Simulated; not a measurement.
# Rh(110) / 3 layers Ir(110) / Rh(110): resistance against film thickness, part 2 of 3

How does the resistance across the layers grow with the film in Rh(110) / 3 layers Ir(110) / Rh(110)?

unnamed code; plane-wave DFT, PBE, PAW files; ballistic transport by layer matching (Landauer), zero bias.

So far. Step 2 (With 3 layers): The lead's potential steps by 8.5 meV from period to period, small in itself. The program estimates the junction's conductance to 3 % from the k-mesh, 0.2 % from the leads' distance from neutral and 52 % from their steps; more lead layers would test the latter. Step 3 (With 5 layers, film layers 5): The conductance of the junction is 2.0e15 S/m², 4.1 % under the 2.1e15 S/m² of the last finished run, no more than the error estimates, leads' steps apart, of 3 and 2.9 % together.

## Step 4: With 6 layers, k-mesh 14×10×1, film layers 6

The stack now holds 6 film layers; the k-mesh follows the cell, and the energies span -0.27 to 0.27 eV.

System of this step: Rh(110) / 6 layers Ir(110) / Rh(110). The cell holds 18 atoms: 12 Rh and 6 Ir. Cell: a = 2.689 Å, b = 3.803 Å, c = 24.436 Å, α = 90.0°, β = 90.0°, γ = 90.0°. It derives from Rh and Ir. Regions: lead, 12 atoms (12 Rh); films, 6 atoms (6 Ir). The structure is stacked along c, and the current runs across the ab planes.

input.yaml reads:

```yaml
crystal:
  lattice:
    - [2.6891977995, 0.0, 0.0]
    - [0.0, 3.8031, 0.0]
    - [0.0, 0.0, 24.4360039682]
  atoms:
    - { symbol: Rh, position: [0.0, 0.0, 0.0275126592] }
    - { symbol: Rh, position: [0.5, 0.5, 0.0825379777] }
    - { symbol: Rh, position: [0.0, 0.0, 0.1375632961] }
    - { symbol: Rh, position: [0.5, 0.5, 0.1925886145] }
    - { symbol: Rh, position: [0.0, 0.0, 0.247613933] }
    - { symbol: Rh, position: [0.5, 0.5, 0.3026392514] }
    - { symbol: Ir, position: [0.0, 0.0, 0.3584599255] }
    - { symbol: Ir, position: [0.5, 0.5, 0.4150759553] }
    - { symbol: Ir, position: [0.0, 0.0, 0.4716919851] }
    - { symbol: Ir, position: [0.5, 0.5, 0.5283080149] }
    - { symbol: Ir, position: [0.0, 0.0, 0.5849240447] }
    - { symbol: Ir, position: [0.5, 0.5, 0.6415400745] }
    - { symbol: Rh, position: [0.0, 0.0, 0.6973607486] }
    - { symbol: Rh, position: [0.5, 0.5, 0.752386067] }
    - { symbol: Rh, position: [0.0, 0.0, 0.8074113855] }
    - { symbol: Rh, position: [0.5, 0.5, 0.8624367039] }
    - { symbol: Rh, position: [0.0, 0.0, 0.9174620223] }
    - { symbol: Rh, position: [0.5, 0.5, 0.9724873408] }
kpoints:
  mp_grid: { grid: [14, 10, 1] }
hamiltonian:
  xc: pbe
scf:
  occupations: { method: fermi_dirac, width: 0.1 }
output:
  transmission:
    leads: [[0, 1]]
    kmesh: [28, 20]
    e_range: [-0.27, 0.27]
    de: 0.036
  write_potential: true
  write_density: true
  volumetric_format: npy
```

Started as:

```console
$ dft run input.yaml --threads 4 --pin off --max-ram 8192MiB --backend cpu --events-out ev --progress --plain --runs-dir out
```

Numbers of over 12 decimals in the logs are rounded to 6 here.

The log of the run:

```text
[...]
Crystal: 18 atoms, lattice volume = 249.914 Å³
Basis set: ecut = 420 eV, 4909 PW (Γ)
Bands: 184, of which v1, the nominal top of the filled ones, is band 153 counted from 1 (152 counted from 0)
Symmetry: 8 space group operations
[...]
k-points: 48 of 140
[...]
--- Transmission ---
  basis      : 89 plane waves across, 48 finite elements along
  points     : 165, standing for a mesh of 28 x 20
[...]
filled         : 19.3 meV under the level at which it is neutral
    channels       : 3.089286e0 a spin
[...]
slowest decay  : 0.0242 /Å at (0.3929, 0.3500)
  junction   : crystal 0 to crystal 0, -0.00 to 21.75 Å
    transmission   : 2.654092e0 a spin
[...]
resistance     : 6.3495e-5 Ω µm² beyond half of each lead's own
[key lines of the parts left out:]
SCF converged after 8 iterations
Free energy (F): -148446.779819 eV
Fermi energy:    23.519922 eV
```

Wall time 2.8 min (4 threads of Intel Xeon 6975P-C (Granite Rapids), shared host); peak memory 2.2 GiB.

This step gave:

```yaml
free_energy: -148446.7798 eV
energy_at_zero_smearing: -148446.4304 eV
fermi_energy: 23.52 eV
step_of_the_lead_s_potential: 9.3 meV
estimated_errors_of_the_lead_s_conductance: 0, 3.4, 0.6 % (band edges, k-mesh, distance from neutral)
lead_conductance_per_cell: 3.031 G₀
conductance_of_the_junction: 2.00e15 S/m²
junction_conductance_per_cell: 2.645 G₀
estimated_errors_of_the_junction_s_conductance: 0.1, 0.3, 3, 3.4, 0 % (energy step, band edges, k-mesh, leads' steps, distance from neutral)
area_resistance_that_the_stack_adds_contact_term_taken_off_spin_by_spin: 0.06349 fΩ m²
```

Per spin. Table of transmission, zone mean by energy, zero at the Fermi level:

```
energy (eV)  transmission, zone mean
     -0.270                     2.58
     -0.234                     2.59
     -0.198                     2.60
     -0.162                     2.64
     -0.126                     2.64
     -0.090                     2.67
     -0.054                     2.64
     -0.018                     2.64
      0.018                     2.65
      0.054                     2.66
      0.090                     2.64
      0.126                     2.64
      0.162                     2.66
      0.198                     2.64
      0.234                     2.63
      0.270                     2.58
```

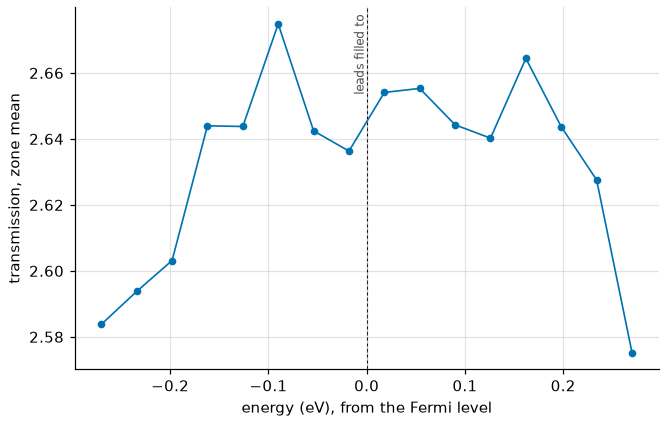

Transmission, zone mean against energy.

The conductance of the junction is 2.0e15 S/m², 0.56 % under the 2.0e15 S/m² of the last finished run, within the error estimates, leads' steps apart, of 2.9 and 3 %.

## Step 5: With 8 layers, k-mesh 14×10×1, film layers 8

The stack now holds 8 film layers; the k-mesh follows the cell, and the energies span -0.27 to 0.27 eV.

System of this step: Rh(110) / 8 layers Ir(110) / Rh(110). The cell holds 20 atoms: 12 Rh and 8 Ir. Its edges and angles: a = 2.689 Å, b = 3.803 Å, c = 27.203 Å, α = 90.0°, β = 90.0°, γ = 90.0°. It derives from Rh and Ir. Regions: lead, 12 atoms (12 Rh); films, 8 atoms (8 Ir). The structure is stacked along c, and the current runs across the ab planes.

input.yaml reads:

```yaml
crystal:
  lattice:
    - [2.6891977995, 0.0, 0.0]
    - [0.0, 3.8031, 0.0]
    - [0.0, 0.0, 27.2029430253]
  atoms:
    - { symbol: Rh, position: [0.0, 0.0, 0.0247142175] }
    - { symbol: Rh, position: [0.5, 0.5, 0.0741426524] }
    - { symbol: Rh, position: [0.0, 0.0, 0.1235710874] }
    - { symbol: Rh, position: [0.5, 0.5, 0.1729995223] }
    - { symbol: Rh, position: [0.0, 0.0, 0.2224279573] }
    - { symbol: Rh, position: [0.5, 0.5, 0.2718563922] }
    - { symbol: Ir, position: [0.0, 0.0, 0.3219992835] }
    - { symbol: Ir, position: [0.5, 0.5, 0.3728566311] }
    - { symbol: Ir, position: [0.0, 0.0, 0.4237139786] }
    - { symbol: Ir, position: [0.5, 0.5, 0.4745713262] }
    - { symbol: Ir, position: [0.0, 0.0, 0.5254286738] }
    - { symbol: Ir, position: [0.5, 0.5, 0.5762860214] }
    - { symbol: Ir, position: [0.0, 0.0, 0.6271433689] }
    - { symbol: Ir, position: [0.5, 0.5, 0.6780007165] }
    - { symbol: Rh, position: [0.0, 0.0, 0.7281436078] }
    - { symbol: Rh, position: [0.5, 0.5, 0.7775720427] }
    - { symbol: Rh, position: [0.0, 0.0, 0.8270004777] }
    - { symbol: Rh, position: [0.5, 0.5, 0.8764289126] }
    - { symbol: Rh, position: [0.0, 0.0, 0.9258573476] }
    - { symbol: Rh, position: [0.5, 0.5, 0.9752857825] }
kpoints:
  mp_grid: { grid: [14, 10, 1] }
hamiltonian:
  xc: pbe
scf:
  occupations: { method: fermi_dirac, width: 0.1 }
output:
  transmission:
    leads: [[0, 1]]
    kmesh: [28, 20]
    e_range: [-0.27, 0.27]
    de: 0.036
  write_potential: true
  write_density: true
  volumetric_format: npy
```

The log of the run:

```text
[...]
Crystal: 20 atoms, lattice volume = 278.212 Å³
Basis set: ecut = 420 eV, 5471 PW (Γ)
Bands: 204, of which v1, the nominal top of the filled ones, is band 170 counted from 1 (169 counted from 0)
Symmetry: 8 space group operations
[...]
k-points: 48 of 140
[...]
--- Transmission ---
  basis      : 89 plane waves across, 57 finite elements along
  points     : 165, standing for a mesh of 28 x 20
[...]
filled         : 3.0 meV under the level at which it is neutral
    channels       : 3.071429e0 a spin
[...]
slowest decay  : 0.0073 /Å at (0.3929, 0.3500)
  junction   : crystal 0 to crystal 0, 0.00 to 24.51 Å
    transmission   : 2.593669e0 a spin
[...]
resistance     : 7.4568e-5 Ω µm² beyond half of each lead's own
[key lines of the parts left out:]
SCF converged after 7 iterations
Free energy (F): -172317.402304 eV
Fermi energy:    23.770286 eV
```

Elapsed: 2.9 min, on 4 threads; peak memory 2.6 GiB.

This step gave:

* free energy: -172317.4023 eV
* energy at zero smearing: -172317.0058 eV
* Fermi energy: 23.77 eV
* step of the lead's potential: 8.7 meV
* ballistic conductance of the lead: 2.31e15 S/m²
* estimated errors of the lead's conductance: 0, 3.4, 0.1 % (band edges, k-mesh, distance from neutral)
* lead conductance per cell: 3.047 G₀
* conductance of the junction: 1.97e15 S/m²
* junction conductance per cell: 2.600 G₀
* estimated errors of the junction's conductance: 0.1, 0, 3, 6.4, 0 % (energy step, band edges, k-mesh, leads' steps, distance from neutral)
* area resistance that the stack adds (contact term taken off, spin by spin): 0.07457 fΩ m²

Per spin. The transmission, zone mean by energy, zero at the Fermi level:

```
energy (eV)  transmission, zone mean
     -0.270                     2.55
     -0.234                     2.54
     -0.198                     2.56
     -0.162                     2.59
     -0.126                     2.61
     -0.090                     2.62
     -0.054                     2.59
     -0.018                     2.59
      0.018                     2.59
      0.054                     2.61
      0.090                     2.62
      0.126                     2.61
      0.162                     2.62
      0.198                     2.64
      0.234                     2.63
      0.270                     2.60
```

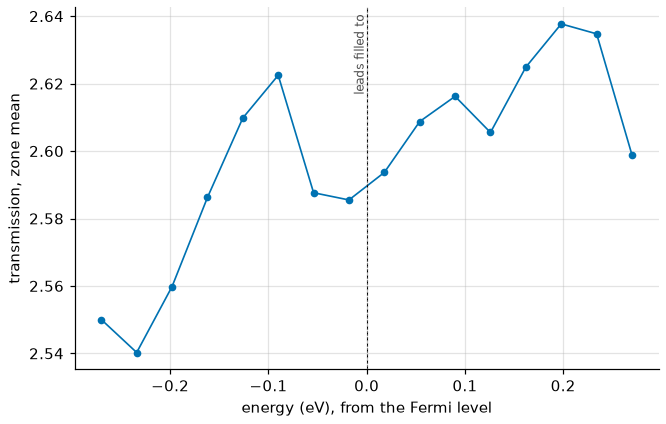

Transmission, zone mean against energy.

The conductance of the junction is 2.0e15 S/m², 1.7 % under the 2.0e15 S/m² of the last finished run, within the error estimates, leads' steps apart, of 3 and 3 %.

## Step 6: With 10 layers, k-mesh 14×10×1, film layers 10

The stack now holds 10 film layers; the k-mesh follows the cell, and the energies span -0.27 to 0.27 eV.

System of this step: Rh(110) / 10 layers Ir(110) / Rh(110). The cell holds 22 atoms: 12 Rh and 10 Ir. Its edges and angles: a = 2.689 Å, b = 3.803 Å, c = 29.970 Å, α = 90.0°, β = 90.0°, γ = 90.0°. It derives from Rh and Ir. Regions: lead, 12 atoms (12 Rh); films, 10 atoms (10 Ir). The structure is stacked along c, and the current runs across the ab planes.

input.yaml reads:

```yaml
crystal:
  lattice:
    - [2.6891977995, 0.0, 0.0]
    - [0.0, 3.8031, 0.0]
    - [0.0, 0.0, 29.9698820823]
  atoms:
    - { symbol: Rh, position: [0.0, 0.0, 0.0224325023] }
    - { symbol: Rh, position: [0.5, 0.5, 0.067297507] }
    - { symbol: Rh, position: [0.0, 0.0, 0.1121625117] }
    - { symbol: Rh, position: [0.5, 0.5, 0.1570275164] }
    - { symbol: Rh, position: [0.0, 0.0, 0.201892521] }
    - { symbol: Rh, position: [0.5, 0.5, 0.2467575257] }
    - { symbol: Ir, position: [0.0, 0.0, 0.2922710253] }
    - { symbol: Ir, position: [0.5, 0.5, 0.3384330196] }
    - { symbol: Ir, position: [0.0, 0.0, 0.384595014] }
    - { symbol: Ir, position: [0.5, 0.5, 0.4307570084] }
    - { symbol: Ir, position: [0.0, 0.0, 0.4769190028] }
    - { symbol: Ir, position: [0.5, 0.5, 0.5230809972] }
    - { symbol: Ir, position: [0.0, 0.0, 0.5692429916] }
    - { symbol: Ir, position: [0.5, 0.5, 0.615404986] }
    - { symbol: Ir, position: [0.0, 0.0, 0.6615669804] }
    - { symbol: Ir, position: [0.5, 0.5, 0.7077289747] }
    - { symbol: Rh, position: [0.0, 0.0, 0.7532424743] }
    - { symbol: Rh, position: [0.5, 0.5, 0.798107479] }
    - { symbol: Rh, position: [0.0, 0.0, 0.8429724836] }
    - { symbol: Rh, position: [0.5, 0.5, 0.8878374883] }
    - { symbol: Rh, position: [0.0, 0.0, 0.932702493] }
    - { symbol: Rh, position: [0.5, 0.5, 0.9775674977] }
kpoints:
  mp_grid: { grid: [14, 10, 1] }
hamiltonian:
  xc: pbe
scf:
  occupations: { method: fermi_dirac, width: 0.1 }
output:
  transmission:
    leads: [[0, 1]]
    kmesh: [28, 20]
    e_range: [-0.27, 0.27]
    de: 0.036
  write_potential: true
  write_density: true
  volumetric_format: npy
```

The log of the run:

```text
[...]
Crystal: 22 atoms, lattice volume = 306.511 Å³
Basis set: ecut = 420 eV, 6017 PW (Γ)
Bands: 225, of which v1, the nominal top of the filled ones, is band 187 counted from 1 (186 counted from 0)
Symmetry: 8 space group operations
[...]
k-points: 48 of 140
[...]
--- Transmission ---
  basis      : 89 plane waves across, 63 finite elements along
  points     : 165, standing for a mesh of 28 x 20
[...]
filled         : 15.7 meV under the level at which it is neutral
    channels       : 3.089286e0 a spin
[...]
slowest decay  : 0.0217 /Å at (0.3929, 0.3500)
  junction   : crystal 0 to crystal 0, 0.00 to 27.28 Å
    transmission   : 2.597159e0 a spin
[...]
resistance     : 7.5271e-5 Ω µm² beyond half of each lead's own
[key lines of the parts left out:]
SCF converged after 8 iterations
Free energy (F): -196187.933651 eV
Fermi energy:    23.944494 eV
```

The job ended after 3.3 min (4 threads; peak memory 3.1 GiB).

Numbers from this step:

| Property | Result |
| --- | --- |
| free energy | -196187.9337 eV |
| energy at zero smearing | -196187.4969 eV |
| Fermi energy | 23.94 eV |
| step of the lead's potential | 8.6 meV |
| ballistic conductance of the lead | 2.30e15 S/m² |
| estimated errors of the lead's conductance | 0, 3.4, 0.5 % (band edges, k-mesh, distance from neutral) |
| lead conductance per cell | 3.034 G₀ |
| conductance of the junction | 1.96e15 S/m² |
| junction conductance per cell | 2.587 G₀ |
| estimated errors of the junction's conductance | 0.1, 0, 3.2, 1.8, 0.1 % (energy step, band edges, k-mesh, leads' steps, distance from neutral) |
| area resistance that the stack adds (contact term taken off, spin by spin) | 0.07527 fΩ m² |

Per spin. Transmission, zone mean against energy, zero at the Fermi level:

```
energy (eV)  transmission, zone mean
     -0.270                     2.49
     -0.234                     2.50
     -0.198                     2.52
     -0.162                     2.57
     -0.126                     2.57
     -0.090                     2.60
     -0.054                     2.58
     -0.018                     2.58
      0.018                     2.60
      0.054                     2.59
      0.090                     2.60
      0.126                     2.59
      0.162                     2.61
      0.198                     2.59
      0.234                     2.57
      0.270                     2.53
```

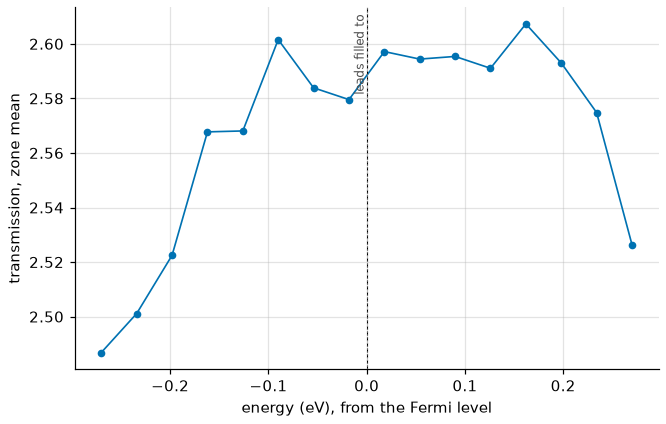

Transmission, zone mean against energy.

The conductance of the junction is 2.0e15 S/m², 0.51 % under the 2.0e15 S/m² of the last finished run, within the error estimates, leads' steps apart, of 3 and 3.2 %.

## Step 7: Cost and result by level

Times are for 4 threads of Intel Xeon 6975P-C (Granite Rapids), shared host. The runs compared:

```
no.  film layers  area resistance that the stack adds (contact term taken off, spin by spin) (fΩ m²)  conductance of the junction (S/m²)     time  memory (GiB)
  1            3                                                                             0.04134                             2.10e15   10 min           3.1
  2            5                                                                             0.06185                             2.02e15  4.7 min           3.8
  3            6                                                                             0.06349                             2.00e15  2.8 min           2.2
  4            8                                                                             0.07457                             1.97e15  2.9 min           2.6
  5           10                                                                             0.07527                             1.96e15  3.3 min           3.1
```

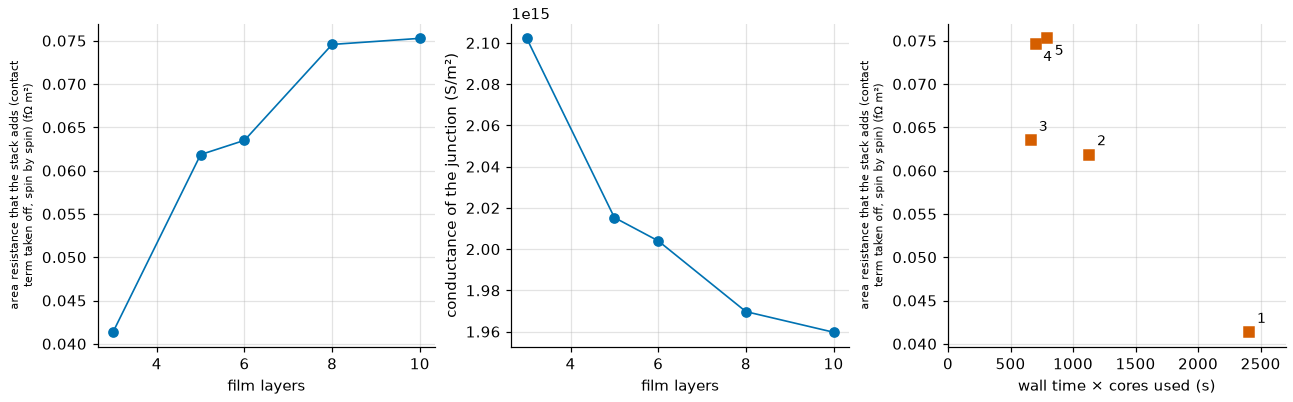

The series as plots; the last panel sets the first result against cost, with the runs numbered as in the table.

[end of part 2 of 3]

[Logs are printed without paths, hosts, clocks, repeated set-up lines and the standing remarks that a program may print on its own settings, such as how far it seeks lower states.]

[Hosts, paths, dates, database ids (printed as entryN), source tags and the programs' standing remarks are cut or masked in the printed files.]
